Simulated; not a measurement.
# 1T-PbO₂ monolayer: electron bands in an electric field

1T-PbO₂ monolayer; a = 3.399 Å in the plane. A PBE calculation by the program (a plane-wave cutoff of 420 eV and 18 × 18 × 1 k-points). The field stands at right angles to the layer. Each panel has its zero at its own valence-band top.

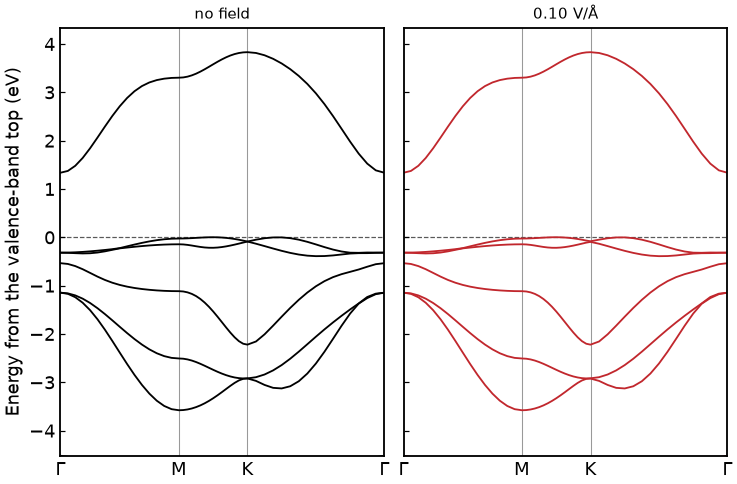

```
   field  gap on the path (eV)  smallest vertical gap (eV)                                     valence top  conduction bottom
no field                  1.33                        1.65  between M and K (about 50 % of the way from M)                  Γ
0.10 V/Å                  1.33                        1.65  between M and K (about 50 % of the way from M)                  Γ
```

The gap on this path changes by less than 0.01 eV. PBE as a rule gives too small a gap, so the measured one is probably larger. Spin–orbit coupling is left out.

Wall times of the underlying runs (PBE-D3(BJ), PbO2, 3 atoms, k-mesh 18×18×1, cutoff 420 eV), all on 2 threads of Arm Neoverse N1, shared host:

| run | wall time |
| --- | --- |
| SCF, bands and DOS | 36 s |
| SCF and bands | 20 s |
